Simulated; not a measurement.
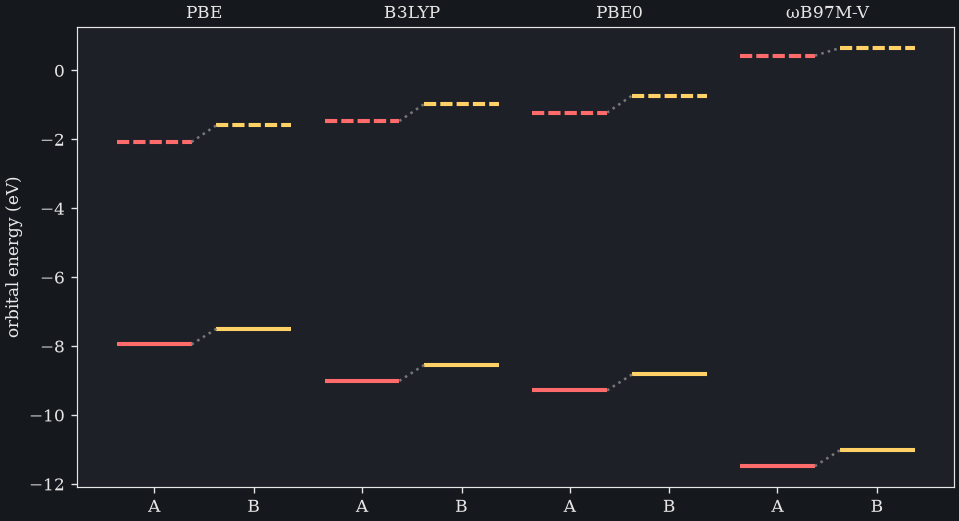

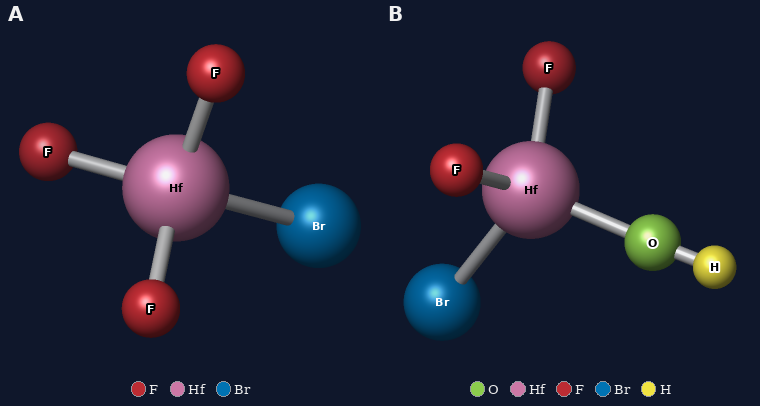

One change: A, HfBrF₃ (SMILES [F][Hf]([F])([F])[Br]), becomes B, HfHOBrF₂ (SMILES [OH][Hf]([F])([F])[Br]). F on Hf is replaced by OH. HOMO (solid) and LUMO (dashed) computed in def2-TZVPP at PBE0-D4/def2-TZVP geometries, both minima by their frequencies, gas phase. Empty levels above zero depend strongly on the basis.

**What does the change do to HOMO and LUMO?**

PBE: the HOMO rises by 0.46 eV, the LUMO rises by 0.49 eV, and the separation goes from 5.88 to 5.90 eV. B3LYP: the HOMO rises by 0.46 eV, the LUMO rises by 0.50 eV, and the separation goes from 7.54 to 7.57 eV. PBE0: the HOMO rises by 0.46 eV, the LUMO rises by 0.49 eV, and the separation goes from 8.06 to 8.09 eV. ωB97M-V: the HOMO rises by 0.46 eV, the LUMO rises by 0.22 eV, and the separation goes from 11.91 to 11.67 eV.

**Do the functionals agree on the effect?**

They agree on the direction for both levels; the HOMO shift lies between 0.46 and 0.46 eV and the LUMO shift between 0.22 and 0.50 eV, while the separations themselves differ by up to 6.0 eV between functionals.

Known limits of this run: core potentials past krypton; spin-orbit coupling is left out, and with Hf it can shift these values.
